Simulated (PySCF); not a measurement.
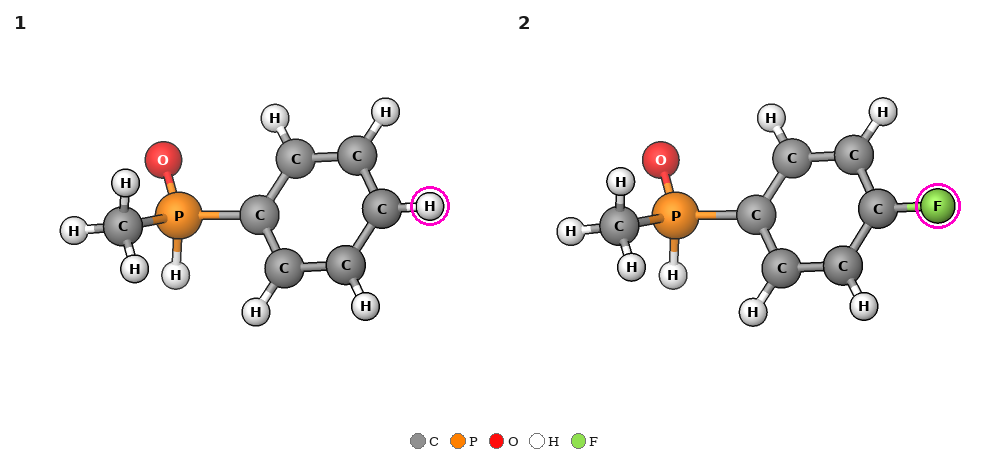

2 molecules with one skeleton, seen from the same side and at one scale; the atom that differs is circled. Charge 0, singlet. Computed geometries: GFN2-xTB optimisations, one conformation each. Properties computed with PySCF 2.14.0.

One atom differs, called X below: H in panel 1, F in panel 2. Their formulas are C7H9OP (`C[P@@H](=O)c1ccccc1`), C7H8FOP (`C[P@@H](=O)c1ccc(F)cc1`).

In which is the GIAO shielding of the C bonded to X larger (PBE0/pcSseg-1)?

In panel 1 (X = H).

In which is the dipole moment larger (PBE0/pcSseg-1)?

In panel 1 (X = H).

Give the values. With GFN2-xTB: length of X–C (Å), mean angle C–C–X (°). With PBE0/pcSseg-1: dipole moment (D), HOMO energy (Kohn–Sham orbital) (eV), HOMO–LUMO gap (eV), Hirshfeld charge of X (e), GIAO shielding of the C bonded to X (ppm).

```
                                 quantity  1 (H)  2 (F)   2 − 1
                        length of X–C (Å)  1.080  1.346  +0.266
                     mean angle C–C–X (°)  119.8  118.8    −1.0
                        dipole moment (D)   4.16   3.51   −0.65
     HOMO energy (Kohn–Sham orbital) (eV)  −7.65  −7.66   −0.01
                       HOMO–LUMO gap (eV)   6.68   6.64   −0.04
                Hirshfeld charge of X (e)   0.05  −0.08   −0.13
GIAO shielding of the C bonded to X (ppm)   49.7   11.6   −38.1
```

The geometry is semi-empirical. Around P such bond lengths and angles can be off by a tenth of an ångström or more and by several degrees, and values that hang on the shape move with them.

Time and hardware: of two timed runs behind this (PBE0/pcSseg-1 NMR shielding; inputs of 18 atoms), the shorter took 36 s of wall time and the longer 1.9 min, on one thread of Arm Neoverse V1 (where recorded). Some hosts were shared with other jobs.
